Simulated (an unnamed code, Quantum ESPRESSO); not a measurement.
# NiSi2(111), 3 trilayers against a metal electrode: the electrode's level over the Fermi level at a withheld member of a series

**Set-up.** Quantum ESPRESSO 7.5, PBE, GBRV ultrasoft. The slab is relaxed neutral, then held. ESM with bc3: vacuum below and a metal electrode about 6 Å above the top atoms. Cold smearing of 0.02 Ry. Charges are set per cell from the starting area. The slabs take the lattice constants of the bulk relaxed by the same program. The series steps the charge of the slab (positive: electrons removed).

```
charge of the slab  electrode's level over the Fermi level (eV)
     1 ×10¹³ e/cm²                                        5.393
     2 ×10¹³ e/cm²                                        6.265
     3 ×10¹³ e/cm²                                        7.141
     6 ×10¹³ e/cm²                                        9.797
     7 ×10¹³ e/cm²                                       10.690
     8 ×10¹³ e/cm²                                       11.588
```

**Question.** What is the electrode's level over the Fermi level at 4.5 ×10¹³ e/cm²?

**Worked estimate.** The rows at 3 ×10¹³ e/cm² and 6 ×10¹³ e/cm² give a slope of (9.797 − (7.141))/(6 − (3)) = 0.8853, so a straight line gives 8.469 eV. A parabola through these and the row at 2 ×10¹³ e/cm² gives 8.464 eV.

**Check.** 8.464 eV. The line misses by +0.005 and the parabola by 0.000 eV. Both misses are under 5 % of the step from the nearer row.

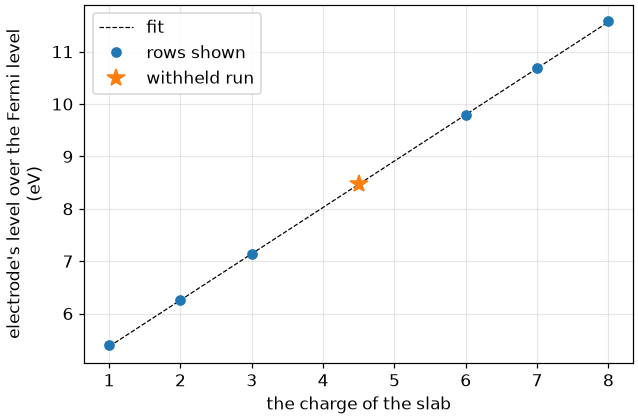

The rows shown, the fit and the withheld run.

**Limits.** Vacuum fills the gap; ions don't answer the charge; added electrons can spill towards the electrode at the most negative charges. Members without a usable value, or on the other side of zero field or charge, are not listed.

Measured cost of this study's runs, whether or not they are used above (Quantum ESPRESSO's pw.x, SCF, PBE, Si2Ni, 9 atoms, k-mesh 12×12×1, cutoff 40 Ry): 10 runs, 2.3 to 4.5 min each, on 4 MPI ranks of Intel Xeon Platinum 8488C (Sapphire Rapids), shared host.

[Logs are printed without paths, hosts, clocks, repeated set-up lines and the standing remarks that a program may print on its own settings, such as how far it seeks lower states.]
